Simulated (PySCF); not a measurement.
**Run report: C$_{5}$H$_{8}$Ge, saddle-point search**

C$_{5}$H$_{8}$Ge, computed with PBE0-D3(BJ)/def2-SVP saddle search from the GFN2-xTB point and Hessian, gas phase (PySCF 2.14.0).

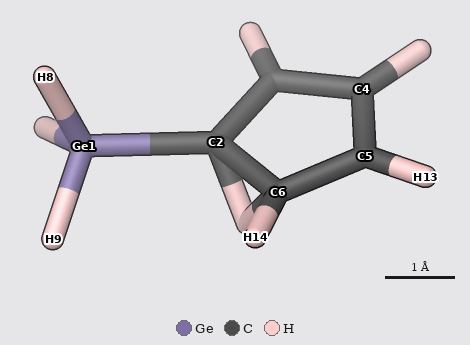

The structure as given in the input (stick view, seen at a tilt; atoms are numbered from 1 in the order of the input). Sticks mark near contacts. Bond lengths as drawn: C–C 1.38 to 1.50 Å, C–Ge 1.93 Å, C–H 1.07 to 1.29 Å and Ge–H 1.49 to 1.50 Å.

### Key numbers

- outcome: converged
- total energy: −2271.377095 hartree
- hardware: 1 CPU thread, shared host
- wall time: 66 s
- peak memory: 0.68 GiB

### The input
```
{"job": {"xc": "PBE0", "basis": "def2-SVP", "kind": "refine"}, "charge": 0, "multiplicity": 1}
Ge    -0.565473     0.491791     2.114336
C     -0.197440     0.080775     0.262254
C     -0.421681     0.886278    -0.869269
C      0.238567     0.347970    -1.957799
C      0.922083    -0.801164    -1.574501
C      0.685926    -1.035971    -0.223343
H     -1.885266     1.175576     2.256489
H      0.479865     1.375653     2.709517
H     -0.599395    -0.778854     2.904941
H     -0.576492    -1.113193     0.005294
H     -1.024937     1.777050    -0.869658
H      0.224621     0.752817    -2.954150
H      1.526227    -1.416502    -2.216075
H      1.193395    -1.742226     0.411964
```

The first line tells a small driver script what to run in PySCF; the rest is the geometry in Å.

Command:
```bash
OMP_NUM_THREADS=1 python <driver script> task.json out
```

### The program's output
```
step      E/eV     max force
  0    -61807.20044   0.9042
  1    -61807.31653   0.1839
  2    -61807.31877   0.0463
  3    -61807.31821   0.1207
  4    -61807.31894   0.0117
```

### Trajectory as extended XYZ (Å, eV, eV/Å), 5 frames, from step=0 to step=4
```
14
Properties=species:S:1:pos:R:3:forces:R:3 step=0 energy=-61807.20044
Ge   -0.5655    0.4918    2.1143    0.0850  -0.1810  -0.5680
C    -0.1974    0.0808    0.2623    0.4830  -0.1950   0.3460
C    -0.4217    0.8863   -0.8693   -0.2110   0.0240   0.2690
C     0.2386    0.3480   -1.9578    0.3020   0.0620  -0.0820
C     0.9221   -0.8012   -1.5745   -0.0400  -0.0730  -0.2000
C     0.6859   -1.0360   -0.2233    0.0540   0.6630   0.2930
H    -1.8853    1.1756    2.2565   -0.7840   0.3950  -0.0210
H     0.4799    1.3757    2.7095    0.6910   0.5260   0.2520
H    -0.5994   -0.7789    2.9049   -0.0070  -0.7530   0.3780
H    -0.5765   -1.1132    0.0053   -0.4730  -0.3110  -0.1160
H    -1.0249    1.7771   -0.8697   -0.3880   0.3980  -0.0310
H     0.2246    0.7528   -2.9542   -0.0610   0.1960  -0.5600
H     1.5262   -1.4165   -2.2161    0.2680  -0.3920  -0.3270
H     1.1934   -1.7422    0.4120    0.0810  -0.3590   0.3690
14
Properties=species:S:1:pos:R:3:forces:R:3 step=1 energy=-61807.31653
Ge   -0.5635    0.4897    2.1244   -0.0230   0.0090   0.0690
C    -0.1777    0.0807    0.2716   -0.0080  -0.1340   0.0440
C    -0.4388    0.8827   -0.8624   -0.0840   0.1250   0.0720
C     0.2453    0.3603   -1.9597    0.0070   0.0480  -0.1040
C     0.9429   -0.7890   -1.5801    0.0880  -0.0450  -0.0670
C     0.7169   -1.0100   -0.2134   -0.0870   0.0040   0.1620
H    -1.8921    1.2657    2.2136    0.0540  -0.0330  -0.0120
H     0.5685    1.3421    2.7321   -0.0300  -0.0280  -0.0220
H    -0.6753   -0.8303    2.9192    0.0040   0.0590  -0.0400
H    -0.5712   -1.1398   -0.0113    0.0810   0.0670  -0.0130
H    -1.0967    1.7510   -0.8707   -0.0260   0.0100   0.0020
H     0.1962    0.7565   -2.9736   -0.0120   0.0140  -0.0630
H     1.5410   -1.4254   -2.2278    0.0290  -0.0610  -0.0500
H     1.2046   -1.7340    0.4384    0.0070  -0.0340   0.0220
14
Properties=species:S:1:pos:R:3:forces:R:3 step=2 energy=-61807.31877
Ge   -0.5641    0.4901    2.1266   -0.0030  -0.0030  -0.0140
C    -0.1773    0.0768    0.2749    0.0190   0.0270  -0.0040
C    -0.4409    0.8840   -0.8575   -0.0110  -0.0070   0.0060
C     0.2457    0.3637   -1.9588    0.0010   0.0070  -0.0130
C     0.9496   -0.7857   -1.5799   -0.0050  -0.0050   0.0010
C     0.7212   -1.0093   -0.2100    0.0270   0.0130   0.0010
H    -1.8846    1.2736    2.2030    0.0000   0.0030   0.0050
H     0.5727    1.3330    2.7305    0.0020   0.0020   0.0050
H    -0.6877   -0.8244    2.9197   -0.0030  -0.0040   0.0070
H    -0.5598   -1.1368   -0.0180   -0.0360  -0.0290  -0.0020
H    -1.1096    1.7454   -0.8646    0.0150  -0.0110   0.0020
H     0.1894    0.7574   -2.9754    0.0000  -0.0050   0.0060
H     1.5408   -1.4289   -2.2314   -0.0020   0.0070   0.0030
H     1.2045   -1.7388    0.4410   -0.0040   0.0050  -0.0040
14
Properties=species:S:1:pos:R:3:forces:R:3 step=3 energy=-61807.31821
Ge   -0.5653    0.4892    2.1262   -0.0050  -0.0020   0.0260
C    -0.1725    0.0728    0.2758   -0.0340  -0.0480  -0.0010
C    -0.4570    0.8717   -0.8577    0.0600  -0.0450  -0.0240
C     0.2322    0.3601   -1.9621    0.0100  -0.0490   0.0780
C     0.9592   -0.7762   -1.5815   -0.0490   0.0520   0.0170
C     0.7431   -0.9983   -0.2090   -0.0830   0.0380  -0.0790
H    -1.8474    1.3381    2.1842    0.0200  -0.0150   0.0010
H     0.6027    1.2731    2.7542   -0.0180  -0.0110  -0.0070
H    -0.7686   -0.8198    2.9181    0.0090   0.0350  -0.0280
H    -0.5435   -1.1495   -0.0137    0.0580   0.0580   0.0190
H    -1.1355    1.7230   -0.8605   -0.0350   0.0360  -0.0050
H     0.1611    0.7462   -2.9800    0.0050   0.0090  -0.0110
H     1.5550   -1.4113   -2.2348    0.0250  -0.0180  -0.0150
H     1.2364   -1.7193    0.4408    0.0380  -0.0390   0.0310
14
Properties=species:S:1:pos:R:3:forces:R:3 step=4 energy=-61807.31894
Ge   -0.5645    0.4897    2.1261    0.0090  -0.0010  -0.0040
C    -0.1771    0.0765    0.2744    0.0060   0.0030   0.0030
C    -0.4500    0.8778   -0.8597   -0.0060   0.0060  -0.0010
C     0.2389    0.3608   -1.9610   -0.0020   0.0020  -0.0010
C     0.9535   -0.7812   -1.5801    0.0000  -0.0020   0.0020
C     0.7298   -1.0026   -0.2092    0.0090  -0.0010   0.0010
H    -1.8640    1.3065    2.1997   -0.0100   0.0060  -0.0010
H     0.5893    1.2994    2.7439    0.0010   0.0020  -0.0010
H    -0.7273   -0.8239    2.9135   -0.0020  -0.0070   0.0060
H    -0.5521   -1.1417   -0.0140   -0.0070  -0.0060  -0.0010
H    -1.1245    1.7342   -0.8672    0.0040  -0.0030   0.0010
H     0.1771    0.7506   -2.9785    0.0000   0.0010  -0.0010
H     1.5503   -1.4198   -2.2305    0.0000   0.0000  -0.0010
H     1.2206   -1.7263    0.4426   -0.0020   0.0010  -0.0010
```

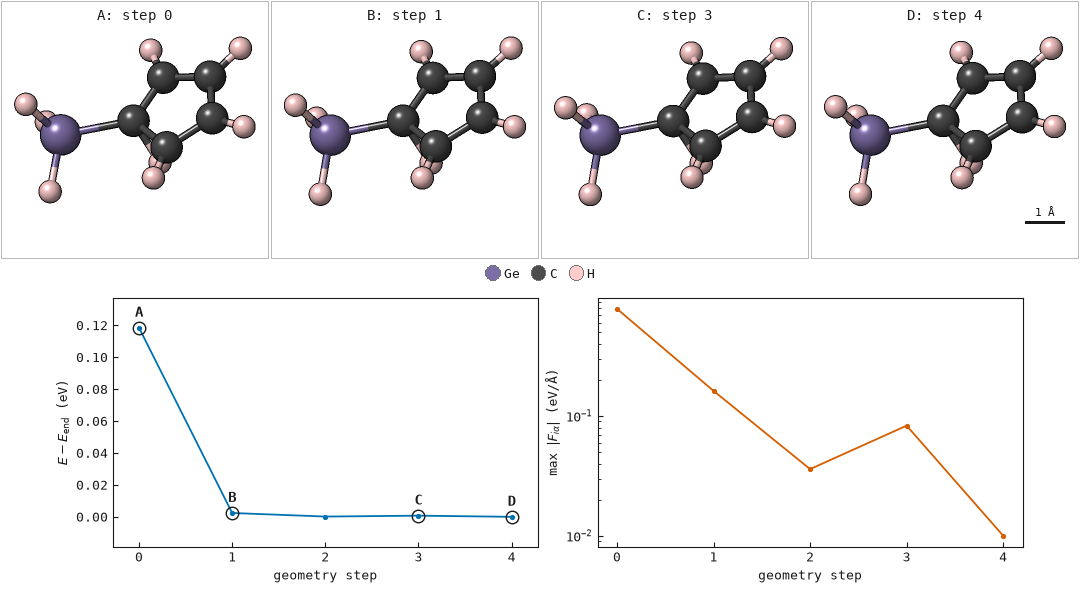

Frames of the saddle-point search (ball-and-stick view, seen at a tilt) above the curves, on which the letters mark them (steps are counted from 0).

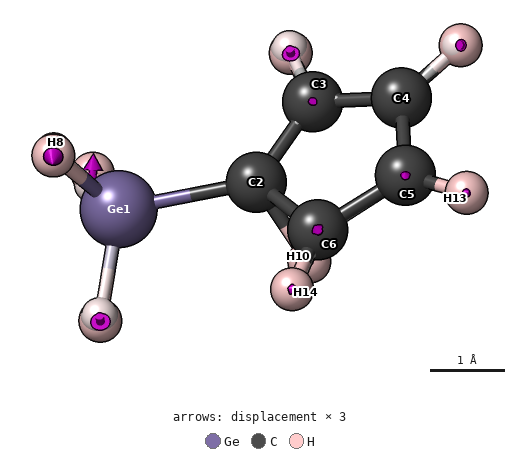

Start (faint) and end (solid) with the displacements as pink arrows, magnified 3 times (ball-and-stick view, seen at a tilt). The two geometries are laid on each other by the best rigid fit. Over 4 geometry steps the energy falls by 0.118 eV. Largest force component: 0.78 eV/Å at the start, 0.01 eV/Å at the end. The largest move after the best rigid fit is that of H7, 0.14 Å. Largest moves by element: H 0.14 Å, C 0.06 Å, Ge 0.01 Å. Among the contacts that change: Ge1–H7 1.493 → 1.537 Å, Ge1–H9 1.497 → 1.540 Å, C2–H10 1.279 → 1.307 Å, C6–H10 1.285 → 1.304 Å. Among the angles that change: C2–H10–C6 71.8° → 69.6°, H10–C6–H14 108.6° → 106.4°. (Atoms are counted from 1 in the order of the input.)

Hardware used: one thread of Arm Neoverse V1. The machine was shared with other jobs.
